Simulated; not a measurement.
**Molecular dynamics of C2H7AlBF (part 4 of 4)**

C2H7AlBF; UKS B3LYP-D4/STO-3G. The run did not end well. One setting was made poor on purpose. It belongs to a series of runs on one base structure; here: dynamics from the last frame of an earlier run.

Geometry of the input (Å):
```
C  -1.2249  0.7204  -0.3675
C  0.0580  -0.2496  -0.3744
Al 0.1331  -1.2049  1.2778
B  1.4496  0.4185  -0.6289
F  1.5843  1.6894  -0.4415
H  -1.0218  1.5928  0.2345
H  -2.1186  0.2995  0.0759
H  -1.5214  1.0425  -1.3794
H  -0.0188  -0.9331  -1.2032
H  0.7815  -2.6018  1.3423
H  -0.0715  -0.3785  2.4753
H  2.3810  -0.2640  -0.9052
```

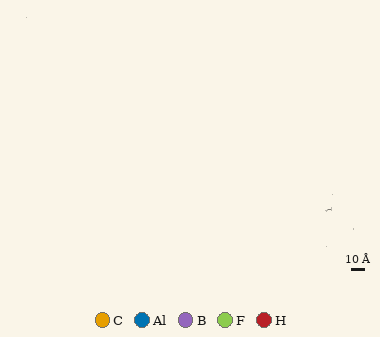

The geometry at step 39 of the log (ball-and-stick view, seen at a tilt).

Diagnosis

The run was cut off by its time limit, so the output is incomplete. A deliberately poor setting: time step.

Timing: the B3LYP-D4/STO-3G dynamics run behind this (12 atoms in its input) was stopped at its time limit after 14 min of wall time on one thread of Arm Neoverse V1, with a peak memory of 0.16 GiB. The host was shared with other jobs. The program was a development build.
